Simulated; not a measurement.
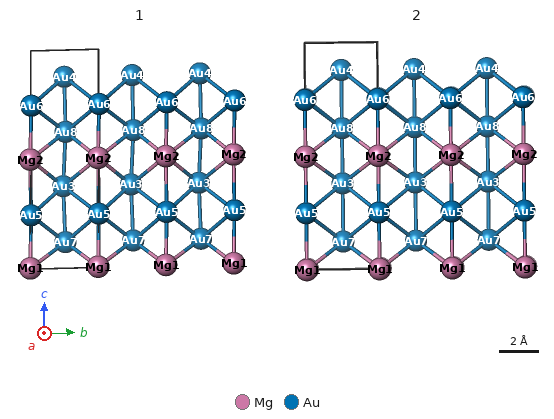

Two geometries of solid MgAu3 (a generated structure, set up in P1) (coarse preliminary run), drawn at one scale. One is the start of a relaxation, the other its converged end. Style: ball-and-stick. Shown: the cell of the calculation, reduced to other axes, repeated 1 × 3 × 1 with one cell outlined, along the a axis. Lengths and directions refer to the drawn axes.

These are results of DFT PBE, scalar-relativistic, plane waves, PAW, not measurements. Settings: plane-wave cutoff 420 eV; k-point mesh 6 × 6 × 2; occupations gaussian; smearing width 0.2 eV; no spin polarisation; cell and atoms relaxed; force threshold 0.025 eV/Å; at most 60 steps.

**Which of the two is the end point?**

Structure 2 is the relaxed one. After 7 accepted moves (8 points after the start) the energy has fallen by 54.3 meV per atom. Largest force component: 1 eV/Å at the start, 0.0046 eV/Å at the end. The pressure goes from 7.95 to 0.01 GPa. At 1 point the geometry stayed and the basis and grid were re-selected for the new cell (energy shift of 0.3 meV per atom at most each time). The largest moves relative to the cell, 0.11 Å, are those of Au5 and Au8. Au5 goes in a general direction near +a. Largest moves by element: Au 0.11 Å, Mg 0.06 Å. Cell: a 3.472 → 3.263 Å (−6.0 %), b 3.510 → 3.764 Å (+7.2 %), c 11.295 → 11.730 Å (+3.9 %), α 88.5° → 90.0°, β 88.4° → 90.0°, γ 88.4° → 90.0°. Volume +4.8 %. Among the contacts that change: Mg1–Mg1 3.472 → 3.263 Å, Au5–Au7 2.716 → 2.910 Å, Mg1–Au5 2.743 → 2.932 Å, Mg2–Au8 2.682 → 2.871 Å. The space group (tolerance 0.01 Å) goes from P1 (No. 1) to Pmmm (No. 47). The run took 4.7 min on 1 thread of Intel(R) Xeon(R) Platinum 8375C CPU @ 2.90GHz (Ice Lake), with other jobs on the host, peak memory 0.62 GiB.
